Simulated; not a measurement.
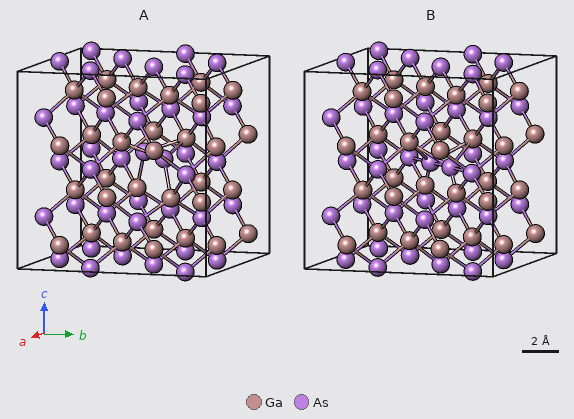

Two geometries of a defect cell of composition Ga32As33 (cell charge −1), drawn at one scale. One is the start of a relaxation, the other its converged end. A ball-and-stick model of the cell of the calculation (origin shifted), seen slightly off an axis.

Theory: DFT, PBEsol, PAW, plane waves. (plane-wave cutoff 420 eV; k-point mesh 1 × 1 × 1; mesh shifted by (0.25, 0.25, 0.25); no spin polarisation; atoms relaxed in a fixed cell; force threshold 0.03 eV/Å; at most 80 steps)

**Which of the two is the end point?**

Structure A is the relaxed one. The energy falls by 21.285 eV per cell of the calculation in 7 geometry steps. The largest force component goes from 42 to 0.017 eV/Å. The largest move is that of an As atom, 0.63 Å roughly along +c. By element the largest moves are As 0.63 Å, Ga 0.32 Å. The lattice vectors keep their values. Near-neighbour distances that change, for instance: As–Ga 1.554 → 2.364 Å, As–Ga 1.571 → 2.321 Å, As–As 3.535 → 3.171 Å, As–As 3.514 → 3.170 Å. Among the angles between lasting bonds that change: Ga–As–Ga 92.4° → 108.9°, Ga–As–Ga 132.4° → 119.3°, Ga–As–Ga 130.7° → 119.0°.

Limits of the set-up: the cell is charged, on a uniform background, and energies carry no finite-size correction.
